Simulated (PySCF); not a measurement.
```xyz
17
charge 0, multiplicity 1
C    -2.0841    1.3147   -0.4354
C    -1.2690    0.2812   -0.5150
C    -0.3061   -0.1294    0.5669
C    -0.5849   -1.5661    1.0182
C     1.0687   -0.0077    0.0484
C     2.2167   -0.5120   -0.2922
C     2.0637    0.9672   -0.5125
H    -2.1129    1.9503    0.4348
H    -2.7591    1.5724   -1.2338
H    -1.2501   -0.3417   -1.3997
H    -0.4191    0.5537    1.4184
H    -1.5961   -1.6470    1.4105
H     0.1179   -1.8612    1.7934
H    -0.4797   -2.2497    0.1789
H     2.8881   -1.3292   -0.3819
H     2.5644    1.6661    0.1508
H     1.9347    1.3504   -1.5201
```

What structure does this define?

The molecule is C7H10. SMILES: `C=C[C@@H](C)C1=CC1`. Independent rings (smallest set): 1 of 3 members. Among its groups: alkene. The point group is C1. Coordination, clear cases only: 2 C trigonal planar; 2 C tetrahedral.

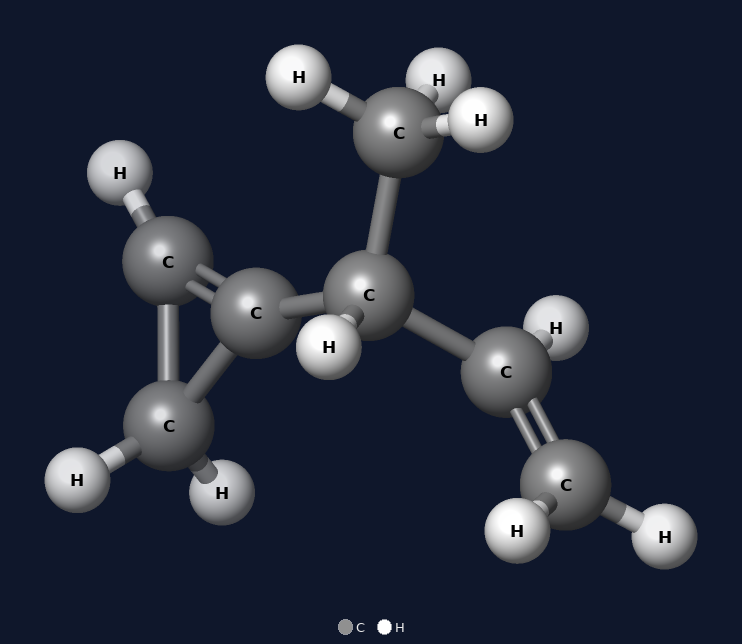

Source: calculation with PySCF.

Timing: the TDDFT PBE0/def2-SVPD run behind this (17 atoms in its input) took 41 s (wall time) on one thread of Arm Neoverse V1, with a peak memory of 0.99 GiB. The host was shared with other jobs, which can slow a run.
